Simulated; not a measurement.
System: MgCO$_{2}$ (slab).

```yaml
crystal:
  lattice:
    - [3.29452, 0.00000, 0.00000]
    - [-1.64726, 2.85314, 0.00000]
    - [0.00000, 0.00000, 16.65000]
  atoms:
    - { symbol: Mg, position: [0.33333, 0.66667, 0.24024] }
    - { symbol: O, position: [0.66667, 0.33333, 0.24024] }
    - { symbol: C, position: [0.66667, 0.83333, 0.40961] }
    - { symbol: O, position: [0.66667, 0.83333, 0.47790] }
```

A point of a scan over the structure, not its minimum; PAW files of the earlier set (soft_1).

Level of theory: DFT PBE+D3(BJ), scalar-relativistic, plane waves, PAW.

What can the converged valence pseudo-density and electron localisation function tell about the bonding?

C–O (1.14 Å): the density is about 4.1 e/Å³ at the midpoint; the ELF peaks at about 0.85 between the atoms (inside overlapping PAW spheres, so only a guide) (a multiple bond).

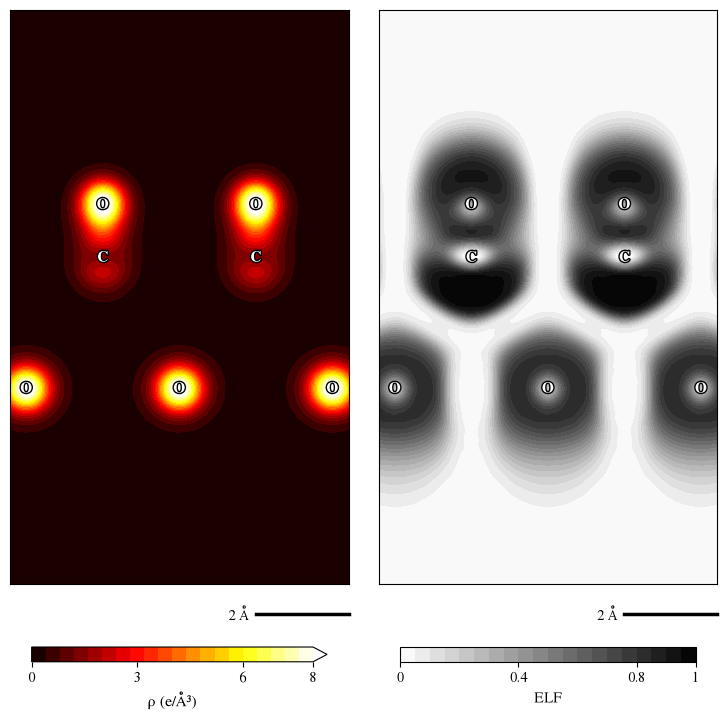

Computed valence pseudo-density and electron localisation function on the (100) plane of the calculation cell, a cut from vacuum to vacuum, in this order. 

Timing: the PBE+D3(BJ) relaxation behind this (4 atoms in its input) took 26 s (wall time) on one thread of Arm Neoverse V1, with a peak memory of 0.37 GiB. The host was shared, so the time is rough. The program was a development build.
